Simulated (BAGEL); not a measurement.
# P4 (PPPP tetrahedron): HF/3-21G (density fitting with qzvpp-jkfit)

Aim: the vertical singlet–triplet gap of P4 (PPPP tetrahedron) at HF/3-21G (density fitting with qzvpp-jkfit), from 2 runs. 

The calculation is run with BAGEL 1.2.2.

9 further runs of the same task are left out: 4 that didn't finish, 5 set aside as unsound or not needed.

### Step 1. The molecule

P4: 4 atoms, total charge 0, spin state singlet. Geometry: relaxed at GFN2-xTB.

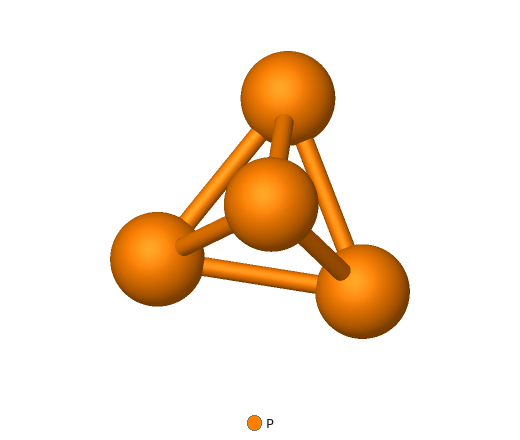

Viewed from a chosen angle; phosphorus orange.

### Step 2. A single-point energy at HF/3-21G (density fitting with qzvpp-jkfit)

The input, job.json:

```json
{ "bagel": [

{
  "title": "molecule",
  "basis": "3-21g",
  "df_basis": "qzvpp-jkfit",
  "angstrom": "true",
  "geometry": [
    { "atom": "P", "xyz": [       1.237350,       0.508660,       0.014870 ] },
    { "atom": "P", "xyz": [      -0.533910,       0.090090,       1.223310 ] },
    { "atom": "P", "xyz": [       0.050100,      -1.284450,      -0.371180 ] },
    { "atom": "P", "xyz": [      -0.753550,       0.685700,      -0.867000 ] }
  ]
},

{
  "title": "hf"
},

{
  "title": "print",
  "file": "orbitals.molden",
  "orbitals": "true"
}

]}
```

Started as:

```bash
$ BAGEL_NUM_THREADS=1 BAGEL job.json > job.out
```

The program printed:

```text
* using 1 threads per process

  ===============================================================
  ===============================================================

  *** Geometry ***

  { "atom" : "P", "xyz" : [      2.338253,      0.961228,      0.028100 ] },
  { "atom" : "P", "xyz" : [     -1.008944,      0.170245,      2.311721 ] },
  { "atom" : "P", "xyz" : [      0.094675,     -2.427259,     -0.701429 ] },
  { "atom" : "P", "xyz" : [     -1.424003,      1.295785,     -1.638393 ] },

  Number of auxiliary basis functions:      512

  Since a DF basis is specified, we compute 2- and 3-index integrals:
    o Being stored without compression. Storage requirement is 0.011 GB

  Number of basis functions:       52
  Number of electrons      :       60

    * METHOD: MOLECULE                             0.19

  *** RHF ***

  === Nuclear Repulsion ===
   326.9944153456

      * DIIS with orbital gradients will be used.

  === RHF iteration (3-21g) ===
      0      -1355.87042445          0.00611374           0.06
      1      -1355.89485190          0.00113248           0.05
      2      -1355.89673185          0.00050577           0.06
      3      -1355.89713210          0.00013628           0.06
      4      -1355.89716646          0.00001233           0.06
      5      -1355.89716669          0.00000114           0.06
      6      -1355.89716669          0.00000014           0.06
      7      -1355.89716669          0.00000008           0.06
      8      -1355.89716669          0.00000001           0.06
    * SCF iteration converged.

    * Permanent dipole moment:
           (    0.000018,    -0.000016,    -0.000009) a.u.

    * METHOD: HF                                   0.63

    * METHOD: PRINT                                0.01

  ===============================================================
```

Wall time 0.97 s (1 thread of Arm Neoverse V1, shared host).

### Step 3. The triplet at the same level

The input, hf.json:

```json
{ "bagel": [

{
  "title": "molecule",
  "basis": "3-21g",
  "df_basis": "qzvpp-jkfit",
  "angstrom": true,
  "geometry": [
    { "atom": "P", "xyz": [       1.237350,       0.508660,       0.014870 ] },
    { "atom": "P", "xyz": [      -0.533910,       0.090090,       1.223310 ] },
    { "atom": "P", "xyz": [       0.050100,      -1.284450,      -0.371180 ] },
    { "atom": "P", "xyz": [      -0.753550,       0.685700,      -0.867000 ] }
  ]
},

{
  "title": "uhf",
  "charge": 0,
  "nopen": 2
},

{
  "title": "print",
  "file": "orbitals.molden",
  "orbitals": true
}

]}
```

Started as:

```bash
$ BAGEL_NUM_THREADS=1 BAGEL hf.json > hf.out
```

The program printed:

```text
* using 1 threads per process

  ===============================================================
  ===============================================================

  *** Geometry ***

  { "atom" : "P", "xyz" : [      2.338253,      0.961228,      0.028100 ] },
  { "atom" : "P", "xyz" : [     -1.008944,      0.170245,      2.311721 ] },
  { "atom" : "P", "xyz" : [      0.094675,     -2.427259,     -0.701429 ] },
  { "atom" : "P", "xyz" : [     -1.424003,      1.295785,     -1.638393 ] },

  Number of auxiliary basis functions:      512

  Since a DF basis is specified, we compute 2- and 3-index integrals:
    o Being stored without compression. Storage requirement is 0.011 GB

  Number of basis functions:       52
  Number of electrons      :       60

    * METHOD: MOLECULE                             0.19

  *** Open-shell HF ***

  === Nuclear Repulsion ===
   326.9944153456

      * DIIS with orbital gradients will be used.

  === UHF iteration (3-21g) ===
      0      -1355.66049076          0.01562499           0.11
      1      -1355.70365984          0.00531031           0.11
      2      -1355.71048462          0.00431290           0.11
      3      -1355.71378920          0.00140053           0.11
      4      -1355.71635144          0.00122157           0.11
      5      -1355.71862897          0.00111713           0.11
      6      -1355.72396984          0.00094600           0.11
      7      -1355.72662116          0.00082066           0.11
      8      -1355.72827517          0.00072780           0.11
      9      -1355.73115104          0.00061128           0.11
     10      -1355.73288424          0.00057384           0.11
     11      -1355.73372476          0.00027279           0.11
     12      -1355.73393475          0.00023881           0.11
     13      -1355.73450792          0.00013232           0.11
     14      -1355.73459191          0.00008061           0.11
     15      -1355.73465752          0.00003789           0.11
     16      -1355.73467206          0.00002379           0.11
     17      -1355.73467792          0.00001868           0.11
     18      -1355.73468191          0.00001495           0.11
     19      -1355.73468427          0.00001189           0.11
     20      -1355.73468553          0.00000865           0.11
     21      -1355.73468615          0.00000463           0.11
     22      -1355.73468628          0.00000286           0.11
     23      -1355.73468629          0.00000201           0.11
     24      -1355.73468630          0.00000123           0.11
     25      -1355.73468630          0.00000085           0.10
     26      -1355.73468630          0.00000062           0.11
     27      -1355.73468630          0.00000049           0.10
     28      -1355.73468630          0.00000039           0.11
     29      -1355.73468630          0.00000029           0.12
     30      -1355.73468630          0.00000018           0.12
     31      -1355.73468630          0.00000010           0.12
     32      -1355.73468630          0.00000007           0.12
     33      -1355.73468630          0.00000004           0.11
     34      -1355.73468630          0.00000002           0.11
     35      -1355.73468630          0.00000002           0.11
     36      -1355.73468630          0.00000001           0.11
     37      -1355.73468630          0.00000001           0.11
     38      -1355.73468630          0.00000001           0.11
    * SCF iteration converged.

    * S^2 (UHF) is 2.0703

    * Permanent dipole moment:
           (    0.144590,    -0.087166,    -0.040035) a.u.

    * METHOD: UHF                                  4.35

    * METHOD: PRINT                                0.01

  ===============================================================
```

It took 4.8 s on 1 thread of Arm Neoverse V1, shared host; peak memory 0.091 GiB.

### Step 4. Results

At HF/3-21G (density fitting with qzvpp-jkfit):

| quantity | value |
| --- | --- |
| singlet: total energy | -1355.89717 Eh |
| singlet: dipole moment | 0.00 D |
| singlet: HOMO energy | -10.59 eV |
| singlet: LUMO energy | 1.92 eV |
| singlet: HOMO–LUMO gap | 12.51 eV |
| triplet: total energy | -1355.73469 Eh |
| triplet: dipole moment | 0.44 D |
| triplet: ⟨S²⟩ | 2.070 |
| vertical energy of the triplet above the singlet | 4.421 eV |

**Reading.** At this shape the triplet lies 4.42 eV (427 kJ/mol) above the singlet.
